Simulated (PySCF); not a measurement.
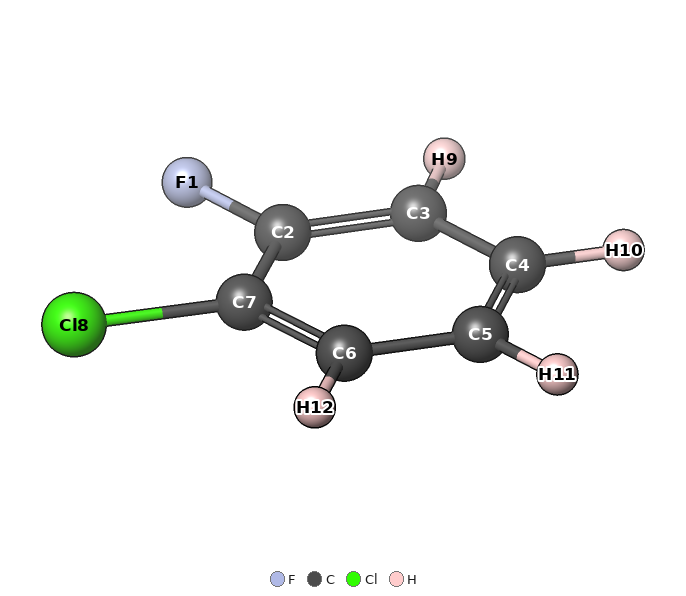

Distant atoms are faded towards the background colour. The computed structure is the end point of a GFN2-xTB optimisation. No frequency run is at hand to confirm it as a minimum.

Q: How is the 6-membered ring C2–C3–C4–C5–C6–C7 puckered?

A: It is planar. The Cremer–Pople amplitude Q is 0.00 Å.

Q: Give the torsion angles round the ring, beginning with the bond from its second to its third atom.

A: 0°, 0°, 0°, 0°, 0°, 0°.

The TDDFT CAM-B3LYP/def2-SVPD run behind this (12 atoms in its input) took 43 s of wall time on one thread (processor not recorded).
